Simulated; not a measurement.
Nudged elastic band, with input and output: TiNH$_{4}$OF$_{3}$ (part 1 of 2)

- system: TiNH$_{4}$OF$_{3}$
- method: RKS B3LYP-D4/def2-SVP

The run did not end well. It belongs to a series of runs on one base structure; here: band between the two ends.

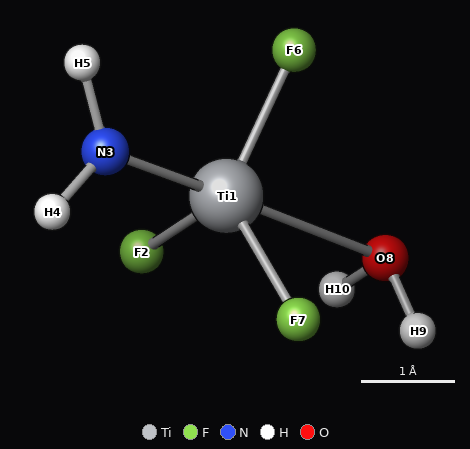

Fig. 1: The input geometry (ball-and-stick view, seen at a tilt; atoms are numbered from 1 in the order of the input). Sticks mark near contacts.

Input file:
```yaml
crystal:
  periodic: [false, false, false]
  atoms:
    - { symbol: Ti, position_ang: [0.059072, 0.060427, 0.014599] }
    - { symbol: F, position_ang: [0.262987, -0.107338, 1.776739] }
    - { symbol: "N", position_ang: [1.792536, 0.00101, -0.650198] }
    - { symbol: H, position_ang: [2.373486, -0.834947, -0.696895] }
    - { symbol: H, position_ang: [2.293952, 0.813811, -1.004447] }
    - { symbol: F, position_ang: [-0.354231, 1.660452, -0.562498] }
    - { symbol: F, position_ang: [-0.608979, -1.428532, -0.690169] }
    - { symbol: O, position_ang: [-2.184798, 0.059649, 0.798025] }
    - { symbol: H, position_ang: [-2.50417, -0.802083, 0.488967] }
    - { symbol: H, position_ang: [-2.042653, -0.052152, 1.751176] }
basis:
  gaussian: { orbitals: def2-SVP }
hamiltonian:
  xc: b3lyp
  dispersion: d4
neb:
  order_check: false
  images: 7
  f_tol: 0.03
  max_iterations: 60
  optimiser: lbfgs
  climbing: immediate
  final_atoms:
    - { symbol: Ti, position_ang: [-0.37296331, 0.01427115, -0.5139696] }
    - { symbol: F, position_ang: [0.03652221, 0.95006688, 1.77061951] }
    - { symbol: "N", position_ang: [1.43236977, -0.30038869, -0.25055974] }
    - { symbol: H, position_ang: [2.06924815, -0.72596938, -0.92099044] }
    - { symbol: H, position_ang: [1.90703038, 0.03907624, 0.58375755] }
    - { symbol: F, position_ang: [-0.75116785, 1.67781122, -0.93632039] }
    - { symbol: F, position_ang: [-0.73583966, -0.91331859, -1.94288589] }
    - { symbol: O, position_ang: [-1.46698316, -0.64222043, 0.83665696] }
    - { symbol: H, position_ang: [-2.33261036, -1.06183953, 0.75995812] }
    - { symbol: H, position_ang: [-0.69840416, 0.33280814, 1.83903292] }
  initial_path:
    images:
      - { positions_ang: [[0.059072, 0.060427, 0.014599], [0.262987, -0.107338, 1.776739], [1.792536, 0.00101, -0.650198], [2.373486, -0.834947, -0.696895], [2.293952, 0.813811, -1.004447], [-0.354231, 1.660452, -0.562498], [-0.608979, -1.428532, -0.690169], [-2.184798, 0.059649, 0.798025], [-2.50417, -0.802083, 0.488967], [-2.042653, -0.052152, 1.751176]] }
      - { positions_ang: [[0.04450617, 0.04548025, 0.01118405], [0.1949246, -0.08479187, 1.87776508], [1.83103764, 0.00041677, -0.65667799], [2.39061708, -0.85616027, -0.73817964], [2.33348574, 0.83936915, -0.96296064], [-0.47879141, 1.62089545, -0.57191678], [-0.67274626, -1.44246196, -0.67377768], [-2.16587023, 0.04552947, 0.77132946], [-2.54164695, -0.75648872, 0.39477914], [-1.84831439, -0.04149127, 1.77375402]] }
      - { positions_ang: [[0.02994033, 0.03053351, 0.00776909], [0.12686221, -0.06224574, 1.97879115], [1.86953928, -0.00017646, -0.66315798], [2.40774817, -0.87737354, -0.77946429], [2.37301947, 0.8649273, -0.92147428], [-0.60335181, 1.5813389, -0.58133556], [-0.73651352, -1.45639192, -0.65738637], [-2.14694246, 0.03140993, 0.74463391], [-2.5791239, -0.71089445, 0.30059128], [-1.65397577, -0.03083054, 1.79633204]] }
      - { positions_ang: [[0.0153745, 0.01558676, 0.00435414], [0.05879981, -0.0396996, 2.07981723], [1.90804092, -0.00076969, -0.66963797], [2.42487925, -0.8985868, -0.82074893], [2.41255321, 0.89048544, -0.87998792], [-0.72791222, 1.54178236, -0.59075433], [-0.80028077, -1.47032188, -0.64099505], [-2.12801469, 0.0172904, 0.71793837], [-2.61660085, -0.66530017, 0.20640343], [-1.45963716, -0.02016981, 1.81891006]] }
      - { positions_ang: [[0.00080867, 0.00064001, 0.00093918], [-0.00926259, -0.01715347, 2.1808433], [1.94654256, -0.00136292, -0.67611796], [2.44201034, -0.91980007, -0.86203358], [2.45208695, 0.91604359, -0.83850156], [-0.85247263, 1.50222581, -0.60017311], [-0.86404803, -1.48425183, -0.62460374], [-2.10908692, 0.00317087, 0.69124282], [-2.65407781, -0.61970589, 0.11221557], [-1.26529854, -0.00950909, 1.84148808]] }
      - { positions_ang: [[-0.09263433, 0.0040478, -0.12778801], [0.00218361, 0.22465162, 2.07828735], [1.81799936, -0.07611937, -0.56972841], [2.34881979, -0.8713424, -0.87677279], [2.3158228, 0.69680175, -0.48293678], [-0.82714643, 1.54612216, -0.68420993], [-0.83199594, -1.34151852, -0.95417428], [-1.94856098, -0.15817696, 0.72759635], [-2.57371094, -0.7302393, 0.27415121], [-1.12357495, 0.07607022, 1.84087429]] }
      - { positions_ang: [[-0.18607732, 0.00745558, -0.25651521], [0.01362981, 0.4664567, 1.97573141], [1.68945616, -0.15087581, -0.46333885], [2.25562924, -0.82288473, -0.89151201], [2.17955866, 0.47755992, -0.12737201], [-0.80182024, 1.59001851, -0.76824675], [-0.79994385, -1.19878521, -1.28374482], [-1.78803504, -0.31952478, 0.76394989], [-2.49334408, -0.84077271, 0.43608684], [-0.98185135, 0.16164953, 1.8402605]] }
      - { positions_ang: [[-0.27952032, 0.01086336, -0.3852424], [0.02507601, 0.70826179, 1.87317546], [1.56091297, -0.22563225, -0.3569493], [2.1624387, -0.77442705, -0.90625122], [2.04329452, 0.25831808, 0.22819277], [-0.77649404, 1.63391486, -0.85228357], [-0.76789175, -1.0560519, -1.61331535], [-1.6275091, -0.48087261, 0.80030342], [-2.41297722, -0.95130612, 0.59802248], [-0.84012776, 0.24722883, 1.83964671]] }
      - { positions_ang: [[-0.37296331, 0.01427115, -0.5139696], [0.03652221, 0.95006688, 1.77061951], [1.43236977, -0.30038869, -0.25055974], [2.06924815, -0.72596938, -0.92099044], [1.90703038, 0.03907624, 0.58375755], [-0.75116785, 1.67781122, -0.93632039], [-0.73583966, -0.91331859, -1.94288589], [-1.46698316, -0.64222043, 0.83665696], [-2.33261036, -1.06183953, 0.75995812], [-0.69840416, 0.33280814, 1.83903292]] }
```

Launched with:
```bash
dft run input.yaml --threads 4 --pin off --max-ram 5120MiB --backend cpu --events-out ev --progress --plain --runs-dir out
```

What the program printed:
```
Engine: dft, x86_64-unknown-linux-gnu
Functional definition: B3LYP
  parameter a0 = 0.2
  parameter ax = 0.72
  parameter ac = 0.81
  exchange = (1 - a0 - ax)*slater_x + ax*b88_x + a0*exact_x
  correlation = (1 - ac)*vwn_rpa_c + ac*lyp_c
1339 factors; integrals over basis functions are off by at most 4.9e-4 eV
mean field evaluation 1: about -34846.2291 eV, gradient 9.8e1 eV
mean field evaluation 2: about -34534.5287 eV, gradient 4.2e2 eV
mean field evaluation 4: about -34861.8019 eV, gradient 3.1e1 eV
mean field evaluation 8: about -34863.6357 eV, gradient 7.9e-2 eV
mean field evaluation 16: about -34863.6824 eV, gradient 8.6e-4 eV
mean field -34863.68241005 eV, -1281.2166971166 hartree, gradient 3.4e-5 eV, S^2 0.000000; 0 other end points of the search recorded, 0 dependent functions left out
the calculation of the forces begins
reference -34863.68277511 eV, -1281.2167105322 hartree; 34, 34 occupied and 87, 87 virtual orbitals, 1339 factors
1342 factors; integrals over basis functions are off by at most 1.1e-3 eV
mean field evaluation 32: about -34863.0802 eV, gradient 8.3e-3 eV
mean field -34863.08017948 eV, -1281.1945655514 hartree, gradient 5.3e-5 eV, S^2 0.000000; 0 other end points of the search recorded, 0 dependent functions left out
[... from here on the field's lines of each further geometry are left out, up to the last ...]
NEB iter   1: max|band force component| = 8.537e0 eV/Å  barrier→ = 3.9029 eV  barrier← = 3.3129 eV  CI = image 4  Δτ_max = 0.1666 Å  (294 SCF iters)
NEB iter   2: max|band force component| = 3.763e0 eV/Å  barrier→ = 3.1825 eV  barrier← = 2.5925 eV  CI = image 4  Δτ_max = 0.0317 Å  (256 SCF iters)
NEB iter   3: max|band force component| = 2.918e0 eV/Å  barrier→ = 2.7727 eV  barrier← = 2.1828 eV  CI = image 4  Δτ_max = 0.1677 Å  (259 SCF iters)
NEB iter   4: max|band force component| = 5.628e0 eV/Å  barrier→ = 1.5955 eV  barrier← = 1.0055 eV  CI = image 6  Δτ_max = 0.1165 Å  (260 SCF iters)
NEB iter   5: max|band force component| = 3.389e0 eV/Å  barrier→ = 1.4528 eV  barrier← = 0.8628 eV  CI = image 5  Δτ_max = 0.0565 Å  (253 SCF iters)
NEB iter   6: max|band force component| = 1.812e0 eV/Å  barrier→ = 1.4129 eV  barrier← = 0.8230 eV  CI = image 5  Δτ_max = 0.0658 Å  (247 SCF iters)
NEB iter   7: max|band force component| = 4.169e0 eV/Å  barrier→ = 1.3472 eV  barrier← = 0.7572 eV  CI = image 5  Δτ_max = 0.0774 Å  (255 SCF iters)
NEB iter   8: max|band force component| = 2.436e0 eV/Å  barrier→ = 1.3175 eV  barrier← = 0.7275 eV  CI = image 5  Δτ_max = 0.0155 Å  (249 SCF iters)
NEB iter   9: max|band force component| = 1.705e0 eV/Å  barrier→ = 1.2955 eV  barrier← = 0.7055 eV  CI = image 5  Δτ_max = 0.2000 Å  (235 SCF iters)
NEB iter  10: max|band force component| = 4.392e0 eV/Å  barrier→ = 1.3166 eV  barrier← = 0.7266 eV  CI = image 6  Δτ_max = 0.0897 Å  (261 SCF iters)
NEB iter  11: max|band force component| = 2.671e0 eV/Å  barrier→ = 1.1748 eV  barrier← = 0.5849 eV  CI = image 6  Δτ_max = 0.0214 Å  (247 SCF iters)
NEB iter  12: max|band force component| = 1.292e0 eV/Å  barrier→ = 1.0833 eV  barrier← = 0.4933 eV  CI = image 6  Δτ_max = 0.0596 Å  (219 SCF iters)
NEB iter  13: max|band force component| = 2.459e0 eV/Å  barrier→ = 1.1248 eV  barrier← = 0.5348 eV  CI = image 6  Δτ_max = 0.0469 Å  (248 SCF iters)
NEB iter  14: max|band force component| = 1.465e0 eV/Å  barrier→ = 1.0677 eV  barrier← = 0.4778 eV  CI = image 6  Δτ_max = 0.0094 Å  (217 SCF iters)
NEB iter  15: max|band force component| = 8.834e-1 eV/Å  barrier→ = 1.0507 eV  barrier← = 0.4607 eV  CI = image 6  Δτ_max = 0.1286 Å  (204 SCF iters)
NEB iter  16: max|band force component| = 3.054e0 eV/Å  barrier→ = 1.1249 eV  barrier← = 0.5349 eV  CI = image 6  Δτ_max = 0.0520 Å  (249 SCF iters)
NEB iter  17: max|band force component| = 1.648e0 eV/Å  barrier→ = 1.0568 eV  barrier← = 0.4669 eV  CI = image 6  Δτ_max = 0.0138 Å  (226 SCF iters)
NEB iter  18: max|band force component| = 5.439e-1 eV/Å  barrier→ = 1.0274 eV  barrier← = 0.4375 eV  CI = image 6  Δτ_max = 0.0166 Å  (196 SCF iters)
NEB iter  19: max|band force component| = 6.783e-1 eV/Å  barrier→ = 1.0277 eV  barrier← = 0.4378 eV  CI = image 6  Δτ_max = 0.0119 Å  (225 SCF iters)
NEB iter  20: max|band force component| = 4.322e-1 eV/Å  barrier→ = 1.0218 eV  barrier← = 0.4319 eV  CI = image 6  Δτ_max = 0.0172 Å  (204 SCF iters)
NEB iter  21: max|band force component| = 1.129e0 eV/Å  barrier→ = 1.0324 eV  barrier← = 0.4424 eV  CI = image 6  Δτ_max = 0.0186 Å  (247 SCF iters)
NEB iter  22: max|band force component| = 4.161e-1 eV/Å  barrier→ = 1.0191 eV  barrier← = 0.4291 eV  CI = image 6  Δτ_max = 0.0082 Å  (199 SCF iters)
NEB iter  23: max|band force component| = 6.711e-1 eV/Å  barrier→ = 1.0214 eV  barrier← = 0.4314 eV  CI = image 6  Δτ_max = 0.0114 Å  (199 SCF iters)
NEB iter  24: max|band force component| = 3.990e-1 eV/Å  barrier→ = 1.0159 eV  barrier← = 0.4260 eV  CI = image 6  Δτ_max = 0.0124 Å  (200 SCF iters)
NEB iter  25: max|band force component| = 9.529e-1 eV/Å  barrier→ = 1.0222 eV  barrier← = 0.4322 eV  CI = image 6  Δτ_max = 0.0154 Å  (217 SCF iters)
NEB iter  26: max|band force component| = 3.654e-1 eV/Å  barrier→ = 1.0131 eV  barrier← = 0.4232 eV  CI = image 6  Δτ_max = 0.0078 Å  (199 SCF iters)
NEB iter  27: max|band force component| = 6.598e-1 eV/Å  barrier→ = 1.0153 eV  barrier← = 0.4254 eV  CI = image 6  Δτ_max = 0.0110 Å  (200 SCF iters)
NEB iter  28: max|band force component| = 3.803e-1 eV/Å  barrier→ = 1.0103 eV  barrier← = 0.4203 eV  CI = image 6  Δτ_max = 0.0097 Å  (201 SCF iters)
NEB iter  29: max|band force component| = 8.203e-1 eV/Å  barrier→ = 1.0140 eV  barrier← = 0.4240 eV  CI = image 6  Δτ_max = 0.0131 Å  (209 SCF iters)
NEB iter  30: max|band force component| = 3.256e-1 eV/Å  barrier→ = 1.0073 eV  barrier← = 0.4173 eV  CI = image 6  Δτ_max = 0.0074 Å  (201 SCF iters)
NEB iter  31: max|band force component| = 6.457e-1 eV/Å  barrier→ = 1.0092 eV  barrier← = 0.4192 eV  CI = image 6  Δτ_max = 0.0106 Å  (199 SCF iters)
NEB iter  32: max|band force component| = 3.614e-1 eV/Å  barrier→ = 1.0044 eV  barrier← = 0.4145 eV  CI = image 6  Δτ_max = 0.0079 Å  (200 SCF iters)
NEB iter  33: max|band force component| = 7.160e-1 eV/Å  barrier→ = 1.0065 eV  barrier← = 0.4166 eV  CI = image 6  Δτ_max = 0.0113 Å  (201 SCF iters)
NEB iter  34: max|band force component| = 2.945e-1 eV/Å  barrier→ = 1.0013 eV  barrier← = 0.4113 eV  CI = image 6  Δτ_max = 0.0072 Å  (197 SCF iters)
NEB iter  35: max|band force component| = 6.306e-1 eV/Å  barrier→ = 1.0028 eV  barrier← = 0.4128 eV  CI = image 6  Δτ_max = 0.0102 Å  (200 SCF iters)
NEB iter  36: max|band force component| = 3.429e-1 eV/Å  barrier→ = 0.9982 eV  barrier← = 0.4082 eV  CI = image 6  Δτ_max = 0.0068 Å  (198 SCF iters)
NEB iter  37: max|band force component| = 6.318e-1 eV/Å  barrier→ = 0.9992 eV  barrier← = 0.4092 eV  CI = image 6  Δτ_max = 0.0100 Å  (198 SCF iters)
NEB iter  38: max|band force component| = 2.704e-1 eV/Å  barrier→ = 0.9948 eV  barrier← = 0.4048 eV  CI = image 6  Δτ_max = 0.0072 Å  (197 SCF iters)
NEB iter  39: max|band force component| = 6.165e-1 eV/Å  barrier→ = 0.9958 eV  barrier← = 0.4058 eV  CI = image 6  Δτ_max = 0.0099 Å  (199 SCF iters)
NEB iter  40: max|band force component| = 3.255e-1 eV/Å  barrier→ = 0.9914 eV  barrier← = 0.4014 eV  CI = image 6  Δτ_max = 0.0060 Å  (197 SCF iters)
NEB iter  41: max|band force component| = 5.632e-1 eV/Å  barrier→ = 0.9915 eV  barrier← = 0.4016 eV  CI = image 6  Δτ_max = 0.0089 Å  (193 SCF iters)
NEB iter  42: max|band force component| = 2.523e-1 eV/Å  barrier→ = 0.9876 eV  barrier← = 0.3977 eV  CI = image 6  Δτ_max = 0.0071 Å  (198 SCF iters)
NEB iter  43: max|band force component| = 6.056e-1 eV/Å  barrier→ = 0.9881 eV  barrier← = 0.3982 eV  CI = image 6  Δτ_max = 0.0096 Å  (198 SCF iters)
NEB iter  44: max|band force component| = 3.099e-1 eV/Å  barrier→ = 0.9838 eV  barrier← = 0.3938 eV  CI = image 6  Δτ_max = 0.0053 Å  (196 SCF iters)
NEB iter  45: max|band force component| = 5.077e-1 eV/Å  barrier→ = 0.9832 eV  barrier← = 0.3933 eV  CI = image 6  Δτ_max = 0.0080 Å  (190 SCF iters)
NEB iter  46: max|band force component| = 2.400e-1 eV/Å  barrier→ = 0.9796 eV  barrier← = 0.3896 eV  CI = image 6  Δτ_max = 0.0069 Å  (197 SCF iters)
NEB iter  47: max|band force component| = 6.007e-1 eV/Å  barrier→ = 0.9795 eV  barrier← = 0.3895 eV  CI = image 6  Δτ_max = 0.0095 Å  (197 SCF iters)
NEB iter  48: max|band force component| = 2.969e-1 eV/Å  barrier→ = 0.9750 eV  barrier← = 0.3851 eV  CI = image 6  Δτ_max = 0.0047 Å  (198 SCF iters)
NEB iter  49: max|band force component| = 4.645e-1 eV/Å  barrier→ = 0.9740 eV  barrier← = 0.3840 eV  CI = image 6  Δτ_max = 0.0074 Å  (189 SCF iters)
NEB iter  50: max|band force component| = 2.338e-1 eV/Å  barrier→ = 0.9704 eV  barrier← = 0.3804 eV  CI = image 6  Δτ_max = 0.0067 Å  (198 SCF iters)
NEB iter  51: max|band force component| = 6.047e-1 eV/Å  barrier→ = 0.9696 eV  barrier← = 0.3796 eV  CI = image 6  Δτ_max = 0.0095 Å  (207 SCF iters)
NEB iter  52: max|band force component| = 2.880e-1 eV/Å  barrier→ = 0.9649 eV  barrier← = 0.3750 eV  CI = image 6  Δτ_max = 0.0042 Å  (199 SCF iters)
NEB iter  53: max|band force component| = 4.338e-1 eV/Å  barrier→ = 0.9634 eV  barrier← = 0.3734 eV  CI = image 6  Δτ_max = 0.0070 Å  (189 SCF iters)
NEB iter  54: max|band force component| = 2.344e-1 eV/Å  barrier→ = 0.9597 eV  barrier← = 0.3697 eV  CI = image 6  Δτ_max = 0.0067 Å  (197 SCF iters)
NEB iter  55: max|band force component| = 6.211e-1 eV/Å  barrier→ = 0.9582 eV  barrier← = 0.3683 eV  CI = image 6  Δτ_max = 0.0097 Å  (207 SCF iters)
NEB iter  56: max|band force component| = 2.846e-1 eV/Å  barrier→ = 0.9532 eV  barrier← = 0.3632 eV  CI = image 6  Δτ_max = 0.0041 Å  (195 SCF iters)
NEB iter  57: max|band force component| = 4.164e-1 eV/Å  barrier→ = 0.9512 eV  barrier← = 0.3612 eV  CI = image 6  Δτ_max = 0.0068 Å  (190 SCF iters)
NEB iter  58: max|band force component| = 2.427e-1 eV/Å  barrier→ = 0.9473 eV  barrier← = 0.3573 eV  CI = image 6  Δτ_max = 0.0074 Å  (197 SCF iters)
NEB iter  59: max|band force component| = 6.523e-1 eV/Å  barrier→ = 0.9451 eV  barrier← = 0.3552 eV  CI = image 6  Δτ_max = 0.0102 Å  (208 SCF iters)
the calculation of the forces begins
reference -34862.73980727 eV, -1281.1820571033 hartree; 34, 34 occupied and 87, 87 virtual orbitals, 1340 factors
these checks for a lower state are left out or cut short: starts, cluster_reference, orbital_swaps, neighbouring_geometries, increment
1340 factors; integrals over basis functions are off by at most 1.3e-3 eV
mean field -34862.93033853 eV, -1281.1890589980 hartree, gradient 4.6e-5 eV, S^2 0.000000; 0 other end points of the search recorded, 0 dependent functions left out
the calculation of the forces begins
reference -34862.93070506 eV, -1281.1890724679 hartree; 34, 34 occupied and 87, 87 virtual orbitals, 1340 factors
NEB iter  60: max|band force component| = 2.881e-1 eV/Å  barrier→ = 0.9396 eV  barrier← = 0.3496 eV  CI = image 6  Δτ_max = 0.0043 Å  (194 SCF iters)
```

Cost: a run of the B3LYP-D4/def2-SVP path search behind this (10 atoms in its input) lasted 24 min of wall time on 4 threads of Intel Xeon Platinum 8259CL (Skylake/Cascade Lake), with a peak memory of 0.38 GiB. The host was shared with other jobs. The program was a development build.
